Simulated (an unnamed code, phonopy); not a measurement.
# ScB (hypothetical): optical frequency at Gamma without the LO-TO term against V/V0, fitted and tested on a withheld row

System: ScB (hypothetical), 1 Sc and 1 B in the cell, space group Pm-3m. Cell as run: a = 2.933, b = 2.933, c = 2.933 Å, angles 90.0, 90.0, 90.0°, 2 atoms. From the study “ScB (hypothetical, Pm-3m): phonons against volume”.

Method: DFT PBEsol, scalar-relativistic, plane waves, PAW (unnamed code). Settings shared by all rows: cutoff 420 eV. The cutoff lies under the value recommended for these files.

The table, with one value held back:

| V/V0 | optical frequency at Gamma without the LO-TO term (cm⁻¹) |
| --- | --- |
| 0.97 | 373.60 |
| 0.985 | ? |
| 1 | 349.55 |
| 1.015 | 337.82 |
| 1.03 | 326.24 |
| 1.05 | 310.91 |

What optical frequency at Gamma without the LO-TO term should the row at V/V0 = 0.985 hold? Fit a suitable law to the other rows.

**Law.** A mode with a constant Grüneisen parameter γ obeys ln ω = const − γ ln V, a straight line in u = ln(V/1.015). In symbols, ln ω = c0 + c1 u, with optical frequency at Gamma without the LO-TO term in cm⁻¹.

**Fit.** Least squares on 5 rows: the means are -0.002333 for u and 5.82588 for ln ω; the sums about the means are Sxx = 0.00361546 and Sxy = -0.00836068. So c1 = Sxy/Sxx = -2.3125 and c0 = 5.82588 − c1 × (-0.002333) = 5.82048.

| V/V0 | u | ln ω | computed | fit | computed − fit |
| --- | --- | --- | --- | --- | --- |
| 0.97 | -0.045348 | 5.9232 | 373.60 | 374.408 | -0.808 |
| 1 | -0.014889 | 5.8566 | 349.55 | 348.944 | 0.606 |
| 1.015 | 0 | 5.8225 | 337.82 | 337.134 | 0.686 |
| 1.03 | 0.01467 | 5.7876 | 326.24 | 325.889 | 0.351 |
| 1.05 | 0.033902 | 5.7395 | 310.91 | 311.713 | -0.803 |

The slope gives γ = −c1 = 2.31: the frequency falls as the cell expands.

**Prediction.** At V/V0 = 0.985, u = -0.030002, the fit gives ln ω = 5.8899, so the law predicts 361.355 cm⁻¹. The computed value is 361.46 cm⁻¹, 0.105 above the prediction (under 0.1 % of it). The row lies between fitted rows, so this is an interpolation.

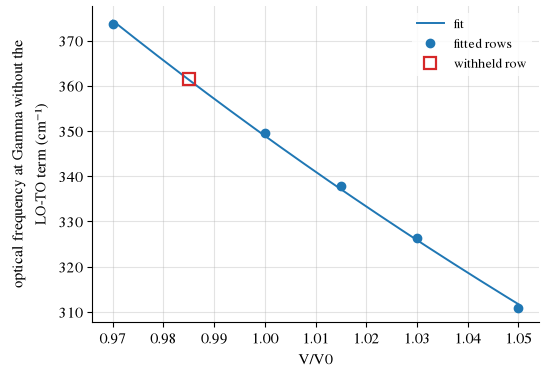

The rows, the fitted law and the withheld row.

Wall times in the study that this comes from, which may hold more runs than are used here (unnamed code, PBEsol, ScB, 2 atoms, cutoff 420 eV), all on 4 threads of Intel Xeon 6975P-C (Granite Rapids), shared host:

| run | k-mesh | q-mesh | runs | wall time |
| --- | --- | --- | --- | --- |
| SCF | 6×6×6 | – | 1 | 0.34 s |
| cell relaxation | 6×6×6 | – | 1 | 1.5 s |
| cell relaxation | 14×14×14 | – | 1 | 1.2 s |
| SCF | 14×14×14 | – | 1 | 1.6 s |
| cell relaxation | 16×16×16 | – | 1 | 2.1 s |
| DFPT phonons | 16×16×16 | 4×4×4 | 6 | 2.2 to 3.2 min each |
| SCF | 16×16×16 | – | 5 | 0.51 to 1.1 s each |

[Hosts, paths, dates, database ids (printed as entryN), source tags and the programs' standing remarks are cut or masked in the printed files.]

[A step with changed settings may run another functional than the one named; its input shows which.]
